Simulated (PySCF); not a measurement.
**C6H11ClOSi: density, localisation and related maps**

Input

```
{"job": {"kind": "uv", "xc": "CAM-B3LYP", "basis": "def2-SVPD", "ip": true}, "charge": 0, "multiplicity": 1}
C      3.367504     0.222773     0.078277
C      2.122716     0.676727     0.223244
C      0.993444     0.422622    -0.725656
C     -0.192476    -0.276902    -0.063130
C     -1.367272    -0.591699    -1.003043
C     -2.601116    -0.858853    -0.141613
O     -2.643498     0.109535     0.895840
Si    -1.115535     0.640108     1.304105
Cl    -0.549625     0.012558     3.191289
H      4.144435     0.441467     0.815243
H      3.655048    -0.386031    -0.785768
H      1.882504     1.275883     1.112912
H      0.649175     1.385717    -1.148253
H      1.355415    -0.176128    -1.579182
H      0.161687    -1.217162     0.399234
H     -1.562163     0.284587    -1.646777
H     -1.150515    -1.441946    -1.671120
H     -3.532968    -0.788386    -0.723656
H     -2.557510    -1.873547     0.296684
H     -1.061443     2.123713     1.327270
```

Launched as:

```sh
OMP_NUM_THREADS=1 python probes_run.py task.json out
```

Geometry: PBE0-D3(BJ)/def2-SVP.

All numbers below come from CAM-B3LYP/def2-SVPD, SCF density, gas phase in PySCF.

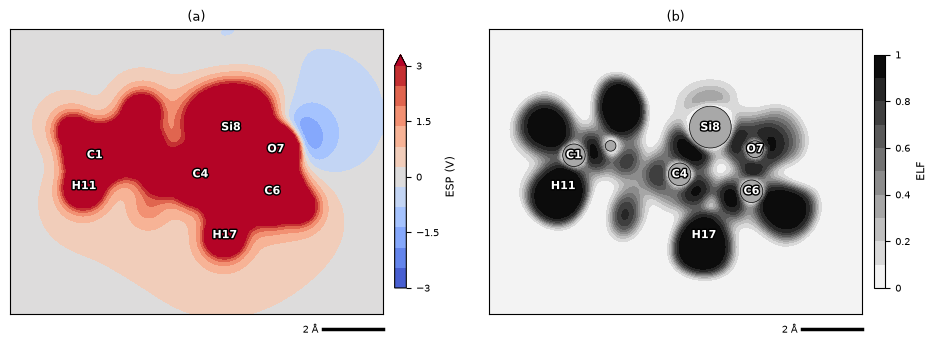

Figure 1. (a) molecular electrostatic potential; (b) electron localisation function on the plane of atoms C4, Si8 and O7. Grey discs cover the atomic cores in the ELF map.

Q: Read the bonding off the picture.

A: The plane passes through C, O, Si and H nuclei. C–O (1.42 Å): the ELF peaks at about 0.90 between the atoms; a polar covalent bond. Si–O (1.67 Å): the ELF peaks at about 0.90 between the atoms, as expected for a shared but strongly polarised pair. C–Si (1.89 Å): the ELF peaks at about 0.95 between the atoms; a covalent bond. C–H (1.10 Å): the ELF climbs to about 1 towards the hydrogen, as it does in any bond to H; a covalent bond by its length. The ELF also peaks beside O7, away from the bonds: lone-pair regions. In this plane, outside the dense part of the molecule, the potential is most negative (−1.8 V) near O7.

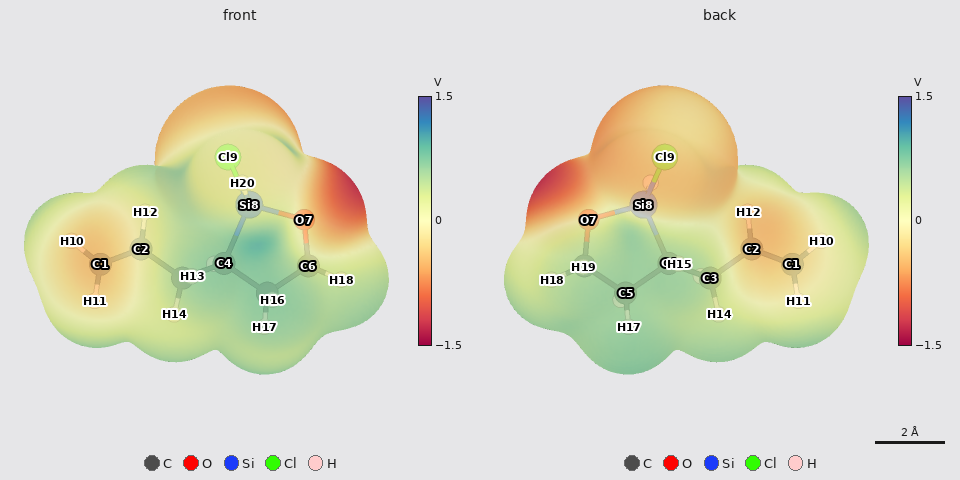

Figure 2. The molecular electrostatic potential painted on the density surface at 0.001 e/bohr³, seen from the front and from behind; the colour scale runs from red (negative) to blue (positive).

Q: Which sites attract a positive test charge, and which a negative one?

A: A positive charge is drawn to the negative regions and a negative charge to the positive ones. The most negative region (about −1.2 V) lies over O7, the most positive (about +0.8 V) over Si8, H13 and H16. O7 is a likely acceptor of a hydrogen bond.

Cost: the TDDFT CAM-B3LYP/def2-SVPD run behind this (20 atoms in its input) took 5.4 min on one thread of AMD EPYC 9B45, with a peak memory of 1.5 GiB. The host was shared, so the time is rough.
